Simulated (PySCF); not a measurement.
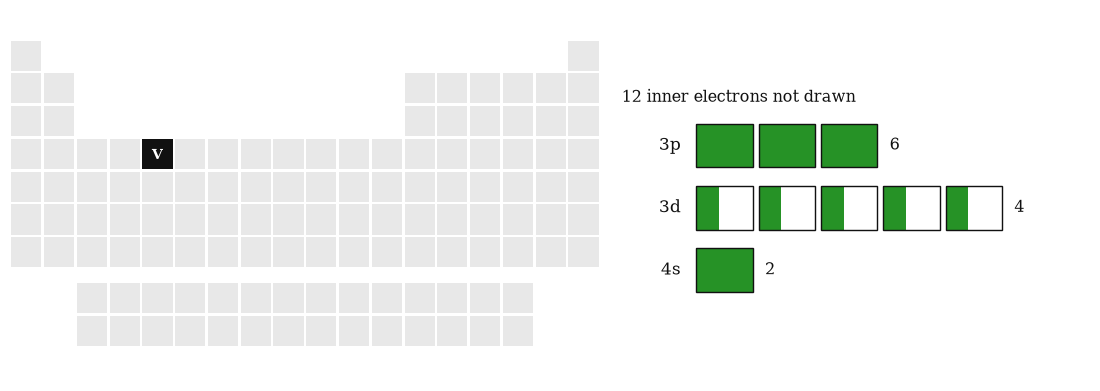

Fig. 1: Left, the place of vanadium in the periodic table; right, the outer shells of the nominal configuration: a box for each of the 2l + 1 orbitals, shaded by the share of the shell that is filled, with the electron count at the right.

**Atomic calculation, with input and output: V⁻**

- system: V⁻, configuration 1s2 2s2 2p6 3s2 3p6 3d4 4s2, multiplicity 5.
- method: unrestricted r2SCAN, aug-cc-pVQZ-DK, spin-free X2C-1e, Gaussian nucleus (PySCF)

Input:
```python
from pyscf import gto, scf, dft, mp, cc
import basis_set_exchange as bse
mol = gto.M(atom="V 0 0 0", charge=-1, spin=4, symmetry="D2h",
            basis=gto.basis.parse(bse.get_basis("aug-cc-pVQZ-DK", elements=["V"], fmt="nwchem")),
            nucmod="G")
mf = dft.UKS(mol, xc="R2SCAN").sfx2c1e()
mf.irrep_nelec = {'Ag': (5, 4), 'B1g': (1, 0), 'B2g': (1, 0), 'B3g': (1, 0), 'B1u': (2, 2), 'B2u': (2, 2), 'B3u': (2, 2)}
mf.kernel()
```

The script is an equivalent of what the driver set up; the driver started from orbitals of its own, so the log can be shorter than this script's would be, and it computed the properties (radii, ⟨L²⟩, response) afterwards. It held the occupations shell by shell, which the script's counts by irreducible representation don't always enforce.

Hardware: 1 CPU thread, shared host.

The program's output (extracts):
```
damping factor = 0
level_shift factor = 0
DIIS = <class 'pyscf.scf.diis.CDIIS'>
diis_start_cycle = 1
diis_space = 10
diis_damp = 0
SCF conv_tol = 1e-09
SCF conv_tol_grad = None
number electrons alpha = 14  beta = 10
XC functionals = R2SCAN
    J. W. Furness, A. D. Kaplan, J. Ning, J. P. Perdew, and J. Sun.,  J. Phys. Chem. Lett. 11, 8208-8215 (2020)
    J. W. Furness, A. D. Kaplan, J. Ning, J. P. Perdew, and J. Sun.,  J. Phys. Chem. Lett. 11, 9248-9248 (2020)
    J. W. Furness, A. D. Kaplan, J. Ning, J. P. Perdew, and J. Sun.,  J. Phys. Chem. Lett. 11, 8208-8215 (2020)
    J. W. Furness, A. D. Kaplan, J. Ning, J. P. Perdew, and J. Sun.,  J. Phys. Chem. Lett. 11, 9248-9248 (2020)
cycle= 1 E= -949.174617469039  delta_E= -0.0173  |g|= 0.11  |ddm|= 4.27
cycle= 2 E= -949.156693845562  delta_E= 0.0179  |g|= 0.25  |ddm|= 0.511
cycle= 3 E= -949.179073518267  delta_E= -0.0224  |g|= 0.0168  |ddm|= 0.501
cycle= 4 E= -949.179210871962  delta_E= -0.000137  |g|= 0.00447  |ddm|= 0.231
cycle= 5 E= -949.179225833335  delta_E= -1.5e-05  |g|= 0.0035  |ddm|= 0.077
cycle= 6 E= -949.1792339142  delta_E= -8.08e-06  |g|= 0.000483  |ddm|= 0.0292
cycle= 7 E= -949.179234142935  delta_E= -2.29e-07  |g|= 4.12e-05  |ddm|= 0.00998
cycle= 8 E= -949.179234151902  delta_E= -8.97e-09  |g|= 2.94e-05  |ddm|= 0.00346
cycle= 9 E= -949.1792341526  delta_E= -6.98e-10  |g|= 3.84e-06  |ddm|= 0.000584
converged SCF energy = -949.1792341526  <S^2> = 6.2023306  2S+1 = 5.0802876
```

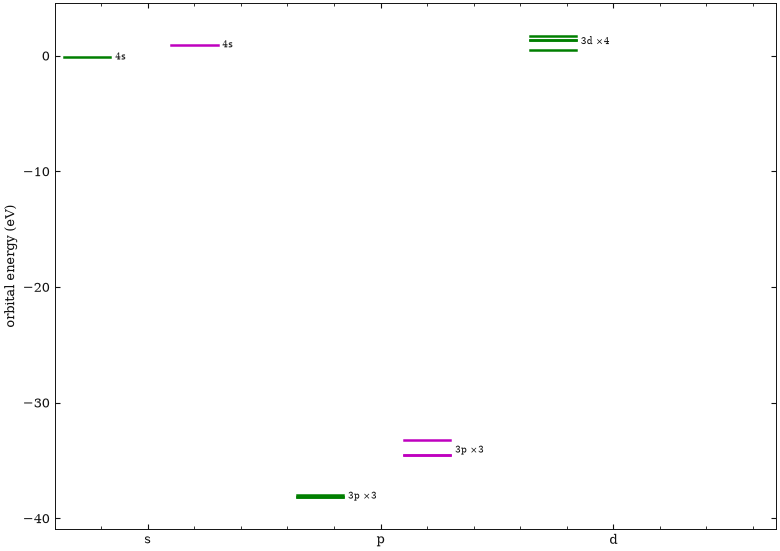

Fig. 2: Orbital energies of the mean field, from the top down to −38.1 eV, by angular momentum, α spin at the left of each column and β at the right; ×n counts the orbitals under one label. The highest filled orbital is 3d α at 1.74 eV, the lowest empty one p β at 1.93 eV. A filled level above zero isn't a property of the atom (see the remarks).

Summary:

```
      quantity                                        value
       outcome  converged; a filled orbital lies above zero
  total energy                          −949.179234 hartree
          ⟨S²⟩                                        6.202
          ⟨L²⟩                                         6.05
SCF iterations                                            9
      CPU time                      8.3 s (integrals apart)
```

Notes:

The highest filled orbital (3d, 1.74 eV) lies above zero. That is common for anions, where the functional's self-interaction leaves the outer electrons unbound; only the finite basis holds them, so such levels depend on it.
